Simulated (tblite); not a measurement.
## Run report: CH₄Cl₂Ge, geometry relaxation

CH₄Cl₂Ge, computed with GFN2-xTB geometry optimisation, gas phase (tblite 0.8.0).

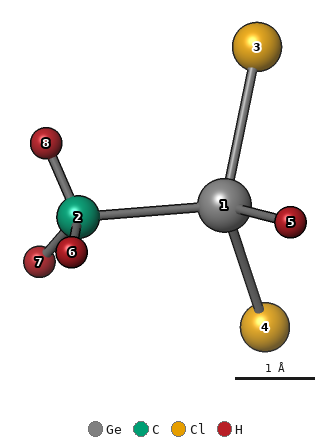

**Figure 1.** The input geometry (ball-and-stick view, seen at a tilt; atoms are numbered from 1 in the order of the input). Sticks mark near contacts.

Input
```
{"job": {"kind": "relax", "xc": "GFN2-xTB", "basis": "xTB"}, "charge": 0, "multiplicity": 1}
Ge     1.223341    -0.337842    -0.633267
C      1.942952     0.231804     1.074834
Cl     0.153661     1.355990    -1.615261
Cl    -0.180015    -2.045779    -0.326551
H      2.364885    -0.793465    -1.523172
H      2.910573    -0.114221     1.173240
H      1.343952    -0.151636     1.845678
H      1.947635     1.261507     1.108646
```

The first line tells a small driver script what to run in tblite; the rest is the geometry in Å.

Hardware: 1 CPU thread, shared host.

Launch command:
```bash
OMP_NUM_THREADS=1 python <driver script> task.json out
```

What the program printed
```
step      E/eV     max force
  0    -416.04629    2.211
  1    -416.22844    1.134
  2    -416.30865    0.604
  3    -416.32915    0.357
  4    -416.34228    0.497
  5    -416.35636    0.558
  6    -416.36638    0.360
  7    -416.37250    0.222
  8    -416.37571    0.167
  9    -416.37890    0.225
 10    -416.38178    0.185
 11    -416.38369    0.140
 12    -416.38475    0.112
 13    -416.38542    0.109
 14    -416.38599    0.097
 15    -416.38641    0.051
 16    -416.38662    0.041
 17    -416.38675    0.044
 18    -416.38687    0.045
 19    -416.38698    0.033
 20    -416.38707    0.034
 21    -416.38713    0.025
 22    -416.38717    0.029
 23    -416.38725    0.043
 24    -416.38736    0.064
 25    -416.38753    0.071
 26    -416.38768    0.048
 27    -416.38776    0.019
 28    -416.38778    0.013
 29    -416.38780    0.021
 30    -416.38784    0.035
 31    -416.38794    0.053
 32    -416.38813    0.070
 33    -416.38845    0.076
 34    -416.38880    0.059
 35    -416.38911    0.058
 36    -416.38951    0.065
 37    -416.38997    0.097
 38    -416.39067    0.111
 39    -416.39132    0.084
 40    -416.39202    0.103
 41    -416.39259    0.152
 42    -416.39164    0.290
 43    -416.39456    0.112
 44    -416.39593    0.097
 45    -416.39550    0.399
 46    -416.39988    0.053
 47    -416.40154    0.021
 48    -416.39587    0.441
 49    -416.40265    0.011
 50    -416.40309    0.027
 51    -416.40340    0.105
 52    -416.40358    0.058
 53    -416.40373    0.041
 54    -416.40462    0.031
 55    -416.40521    0.084
 56    -416.40553    0.037
 57    -416.40572    0.024
 58    -416.40579    0.020
 59    -416.40583    0.016
 60    -416.40585    0.021
 61    -416.40587    0.020
 62    -416.40589    0.013
 63    -416.40590    0.006
```

Trajectory as extended XYZ (Å, eV, eV/Å), 13 of the 33 frames kept, from step=0 to step=63
```
8
Properties=species:S:1:pos:R:3:forces:R:3 step=0 energy=-416.04629
Ge    1.2233   -0.3378   -0.6333   -1.2950  -0.2450  -0.8660
C     1.9430    0.2318    1.0748   -1.0280  -0.6350  -0.6650
Cl    0.1537    1.3560   -1.6153    0.5090  -0.9580   0.4870
Cl   -0.1800   -2.0458   -0.3266    0.6980   0.9350  -0.2380
H     2.3649   -0.7935   -1.5232   -0.0740  -0.0950  -0.3230
H     2.9106   -0.1142    1.1732    1.9470  -0.7730   0.2510
H     1.3440   -0.1516    1.8457   -0.7370  -0.4280   1.1460
H     1.9476    1.2615    1.1086   -0.0200   2.2010   0.2090
8
Properties=species:S:1:pos:R:3:forces:R:3 step=6 energy=-416.36638
Ge    1.1904   -0.3506   -0.6648    0.3170   0.0370   0.1670
C     1.9271    0.2372    1.0806   -0.0990  -0.0690  -0.1160
Cl    0.1868    1.2521   -1.5793   -0.1330   0.0520  -0.1070
Cl   -0.1293   -1.9559   -0.3667   -0.1440  -0.1000  -0.0550
H     2.3223   -0.8056   -1.5756   -0.0580  -0.0540  -0.1740
H     2.9367   -0.1366    1.1811    0.1640  -0.0270   0.0880
H     1.3298   -0.1504    1.8954   -0.0700  -0.0030   0.1280
H     1.9433    1.3162    1.1335    0.0230   0.1630   0.0690
8
Properties=species:S:1:pos:R:3:forces:R:3 step=10 energy=-416.38178
Ge    1.2248   -0.3506   -0.6546   -0.1570  -0.0200  -0.0950
C     1.9295    0.2418    1.0936    0.1250   0.0540   0.1230
Cl    0.1735    1.2312   -1.5874   -0.0070  -0.0120  -0.0070
Cl   -0.1385   -1.9471   -0.3878    0.0110   0.0050  -0.0150
H     2.3017   -0.8189   -1.6216    0.0190  -0.0220  -0.0590
H     2.9449   -0.1358    1.1992   -0.0430   0.0730   0.1100
H     1.3249   -0.1432    1.9126    0.0270   0.0260  -0.0700
H     1.9462    1.3289    1.1502    0.0240  -0.1040   0.0120
8
Properties=species:S:1:pos:R:3:forces:R:3 step=16 energy=-416.38662
Ge    1.2218   -0.3519   -0.6603    0.0270  -0.0030  -0.0030
C     1.9403    0.2423    1.0988    0.0110   0.0040   0.0140
Cl    0.1645    1.2251   -1.5932   -0.0020   0.0010   0.0120
Cl   -0.1422   -1.9469   -0.3974    0.0080   0.0010   0.0070
H     2.2913   -0.8252   -1.6448   -0.0240   0.0100   0.0100
H     2.9530   -0.1243    1.2346    0.0160  -0.0180   0.0070
H     1.3243   -0.1386    1.9082   -0.0330  -0.0170  -0.0170
H     1.9540    1.3259    1.1582   -0.0030   0.0220  -0.0300
8
Properties=species:S:1:pos:R:3:forces:R:3 step=22 energy=-416.38717
Ge    1.2251   -0.3513   -0.6587    0.0150  -0.0060  -0.0130
C     1.9441    0.2427    1.0999   -0.0170  -0.0090  -0.0210
Cl    0.1635    1.2243   -1.5886   -0.0030   0.0080   0.0130
Cl   -0.1387   -1.9461   -0.3956    0.0030  -0.0050   0.0120
H     2.2859   -0.8242   -1.6482    0.0060   0.0000  -0.0110
H     2.9552   -0.1258    1.2441   -0.0030  -0.0060   0.0040
H     1.3165   -0.1401    1.8997   -0.0070   0.0140   0.0090
H     1.9554    1.3269    1.1515    0.0060   0.0050   0.0060
8
Properties=species:S:1:pos:R:3:forces:R:3 step=26 energy=-416.38768
Ge    1.2316   -0.3531   -0.6622    0.0130  -0.0170  -0.0430
C     1.9428    0.2413    1.0960    0.0090   0.0120   0.0210
Cl    0.1618    1.2283   -1.5733   -0.0030   0.0000  -0.0010
Cl   -0.1303   -1.9474   -0.3846    0.0040  -0.0080  -0.0030
H     2.2878   -0.8242   -1.6623   -0.0220   0.0140   0.0200
H     2.9503   -0.1318    1.2552   -0.0120  -0.0100   0.0000
H     1.3030   -0.1324    1.8908    0.0010   0.0070   0.0080
H     1.9601    1.3257    1.1445    0.0100   0.0020  -0.0010
8
Properties=species:S:1:pos:R:3:forces:R:3 step=32 energy=-416.38813
Ge    1.2324   -0.3540   -0.6655   -0.0050   0.0250   0.0650
C     1.9430    0.2440    1.0977   -0.0290  -0.0390  -0.0490
Cl    0.1573    1.2280   -1.5683   -0.0130  -0.0010  -0.0050
Cl   -0.1192   -1.9569   -0.3853    0.0010  -0.0030  -0.0060
H     2.2819   -0.8173   -1.6683    0.0250  -0.0040  -0.0150
H     2.9414   -0.1463    1.2649    0.0310  -0.0040  -0.0040
H     1.2948   -0.1191    1.8901   -0.0230   0.0200   0.0090
H     1.9754    1.3280    1.1389    0.0130   0.0060   0.0050
8
Properties=species:S:1:pos:R:3:forces:R:3 step=38 energy=-416.39067
Ge    1.2308   -0.3497   -0.6618    0.0080  -0.0300  -0.0990
C     1.9382    0.2421    1.0940    0.0450   0.0570   0.0840
Cl    0.1194    1.2280   -1.5320   -0.0390  -0.0380   0.0150
Cl   -0.0487   -2.0124   -0.3852   -0.0240   0.0330  -0.0110
H     2.2703   -0.7713   -1.7002    0.0110   0.0230   0.0500
H     2.8913   -0.2325    1.3113   -0.0420  -0.0140   0.0100
H     1.2284   -0.0174    1.8771    0.0330  -0.0080  -0.0300
H     2.0773    1.3197    1.1010    0.0090  -0.0230  -0.0190
8
Properties=species:S:1:pos:R:3:forces:R:3 step=42 energy=-416.39164
Ge    1.2256   -0.3444   -0.6673   -0.0150   0.0620   0.2170
C     1.9417    0.2452    1.1044    0.0020   0.0110  -0.0550
Cl    0.0372    1.1966   -1.4962   -0.0520  -0.0240   0.0190
Cl    0.0329   -2.0734   -0.4145   -0.0370   0.0340   0.0010
H     2.2609   -0.6932   -1.7143    0.1480  -0.0220  -0.0830
H     2.8145   -0.3534    1.3767   -0.2500   0.1130   0.0250
H     1.1578    0.1348    1.8608    0.2490  -0.0070  -0.1490
H     2.2364    1.2943    1.0545   -0.0430  -0.1670   0.0260
8
Properties=species:S:1:pos:R:3:forces:R:3 step=48 energy=-416.39587
Ge    1.2298   -0.3350   -0.6676   -0.0160   0.0140  -0.0520
C     1.9443    0.2459    1.0891    0.1200   0.1010   0.2910
Cl   -0.0843    1.1395   -1.4367    0.0580  -0.0290   0.0120
Cl    0.0881   -2.1003   -0.4389    0.0220  -0.0090   0.0030
H     2.3114   -0.6080   -1.7155   -0.0580   0.0130   0.0070
H     2.6945   -0.4693    1.4528   -0.2660   0.2980  -0.1120
H     1.1213    0.2920    1.8164    0.3040   0.0140  -0.2270
H     2.4019    1.2416    1.0045   -0.1640  -0.4020   0.0790
8
Properties=species:S:1:pos:R:3:forces:R:3 step=54 energy=-416.40462
Ge    1.2301   -0.3352   -0.6682   -0.0080  -0.0250   0.0150
C     1.9433    0.2459    1.0914    0.0040  -0.0100  -0.0040
Cl   -0.0675    1.1424   -1.4416    0.0000   0.0190  -0.0080
Cl    0.0841   -2.0987   -0.4358    0.0210   0.0020   0.0020
H     2.3014   -0.6145   -1.7185   -0.0080   0.0030  -0.0120
H     2.6990   -0.4484    1.4458   -0.0090  -0.0040   0.0040
H     1.1336    0.2798    1.8159   -0.0070   0.0020   0.0040
H     2.3831    1.2350    1.0151    0.0070   0.0130  -0.0030
8
Properties=species:S:1:pos:R:3:forces:R:3 step=58 energy=-416.40579
Ge    1.2312   -0.3356   -0.6688    0.0010  -0.0020  -0.0030
C     1.9428    0.2464    1.0909    0.0080   0.0060   0.0070
Cl   -0.1007    1.1279   -1.4122   -0.0120   0.0060  -0.0040
Cl    0.1353   -2.1307   -0.4400    0.0100   0.0100  -0.0030
H     2.2906   -0.5720   -1.7420    0.0000  -0.0080   0.0070
H     2.6320   -0.4919    1.4896   -0.0100   0.0040  -0.0020
H     1.1163    0.3649    1.7883    0.0140   0.0000  -0.0050
H     2.4595    1.1973    0.9983   -0.0110  -0.0160   0.0020
8
Properties=species:S:1:pos:R:3:forces:R:3 step=63 energy=-416.40590
Ge    1.2298   -0.3331   -0.6689   -0.0010   0.0040   0.0000
C     1.9429    0.2464    1.0910   -0.0020  -0.0010  -0.0010
Cl   -0.1151    1.1215   -1.4083   -0.0010   0.0020   0.0000
Cl    0.1469   -2.1357   -0.4455    0.0040   0.0000   0.0000
H     2.2920   -0.5616   -1.7405    0.0000  -0.0050  -0.0010
H     2.6140   -0.5039    1.4974   -0.0010  -0.0010   0.0020
H     1.1169    0.3876    1.7839   -0.0020  -0.0030   0.0030
H     2.4795    1.1851    0.9952    0.0040   0.0040  -0.0020
```

Summary

```json
{"quantity": "outcome", "value": "converged"}
{"quantity": "total energy", "value": "−416.4059 eV"}
{"quantity": "wall time", "value": "0.91 s"}
{"quantity": "peak memory", "value": "0.18 GiB"}
```

Hardware: one thread of Arm Neoverse V1. The machine was shared with other jobs.
